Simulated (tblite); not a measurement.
## C6H13AlO: frequency calculation

- system: C6H13AlO
- method: GFN2-xTB harmonic vibrations, gas phase (tblite 0.8.0)

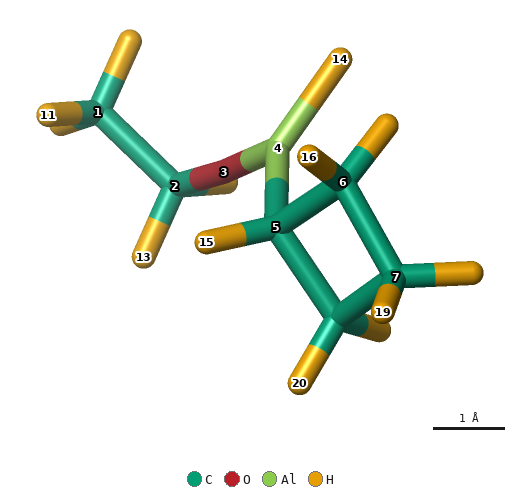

The input geometry (stick view, seen at a tilt; atoms are numbered from 1 in the order of the input). Sticks mark near contacts.

**Key numbers**

- outcome: converged
- total energy: −670.6601 eV
- zero-point energy: 109.2410 kcal/mol
- hardware: 1 CPU thread, shared host
- wall time: 0.72 s
- peak memory: 0.19 GiB

**The input**
```
{"job": {"kind": "ir", "xc": "GFN2-xTB", "basis": "xTB"}, "charge": 0, "multiplicity": 1}
C      3.999357    -0.452287    -0.033036
C      2.801844    -1.024725    -0.779724
O      1.607210    -0.742701    -0.107526
Al     0.265440    -0.379821     0.770570
C     -1.222939     0.865414     0.239088
C     -2.339168     0.818188     1.311266
C     -3.368182     0.482730     0.225693
C     -2.251168     0.363845    -0.818066
H      4.054952    -0.885823     0.962834
H      4.916304    -0.673616    -0.572906
H      3.893091     0.626010     0.064291
H      2.905717    -2.112412    -0.871526
H      2.750948    -0.594705    -1.786856
H      0.087487    -1.132402     2.096814
H     -0.946770     1.902776     0.014155
H     -2.516550     1.742890     1.858538
H     -2.200619     0.009282     2.036450
H     -3.945259    -0.425294     0.395333
H     -4.059251     1.299665     0.021585
H     -2.365964     1.004777    -1.691530
H     -2.084321    -0.657903    -1.161797
```

The first line tells a small driver script what to run in tblite; the rest is the geometry in Å.

Launched with:
```bash
OMP_NUM_THREADS=1 python <driver script> task.json out
```

**The program's output**
```
mode    cm-1     km/mol
  1     -33.4      0.07
  2     -13.3      0.14
  3      41.0      0.42
  4      79.0      0.25
  5     119.0      0.65
  6     144.3      0.19
  7     172.4      1.25
  8     196.8      6.81
  9     253.1      5.31
 10     406.8     28.18
 11     436.5     68.00
 12     514.8     60.32
 13     610.7     50.97
 14     704.4    151.08
 15     748.7     36.48
 16     804.0      3.42
 17     820.8      4.84
 18     832.9      4.38
 19     948.2     10.42
 20     989.3      0.40
 21     993.0      9.58
 22     998.8      7.86
 23    1024.7      6.24
 24    1054.0      0.74
 25    1082.3      1.55
 26    1092.4      7.39
 27    1149.8      3.79
 28    1173.4      1.69
 29    1187.0      0.49
 30    1204.2     33.92
 31    1218.5    270.53
 32    1224.2     38.41
 33    1246.7      0.25
 34    1255.2      0.05
 35    1256.8      0.49
 36    1266.0      0.20
 37    1336.4      1.93
 38    1398.4      5.09
 39    1472.6      0.29
 40    1476.9      4.00
 41    1479.4      0.13
 42    1480.1      0.20
 43    1493.8      1.77
 44    1497.8      0.80
 45    1811.4    291.54
 46    2885.9     35.96
 47    2903.8     46.59
 48    2909.5     24.40
 49    2923.0     51.52
 50    2958.6     20.29
 51    2984.8      1.25
 52    2990.5     82.02
 53    2997.2     85.97
 54    3003.8     80.07
 55    3034.1     31.77
 56    3038.3     17.82
 57    3043.0     42.06
ZPE 457.065  H(298)-E 488.698  G(298)-E 360.244 kJ/mol  S 430.84 J/(mol K)
```

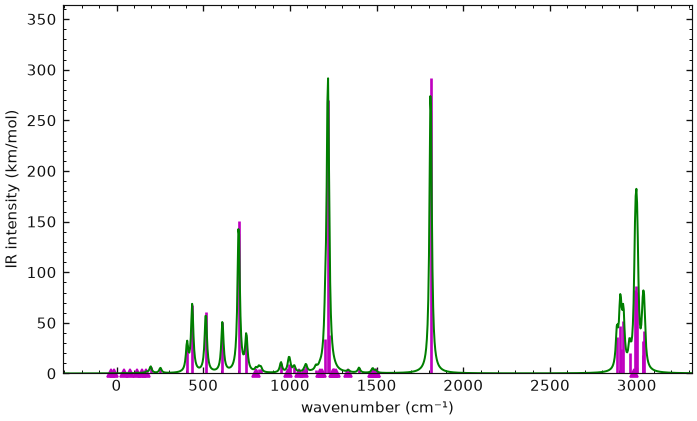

Harmonic infrared spectrum, unscaled: sticks (degenerate modes added up, dark ones marked on the axis) with a Lorentzian envelope of 16 cm⁻¹ full width, scaled to the tallest stick; imaginary modes are drawn at negative wavenumbers. 57 modes from 33i to 3043 cm⁻¹, 2 imaginary beyond 8i (33i, 13i cm⁻¹): not a minimum. The strongest line is at 1811 cm⁻¹ (292 km/mol).

Hardware used: one thread of Intel Xeon 6975P-C. The machine was shared with other jobs.
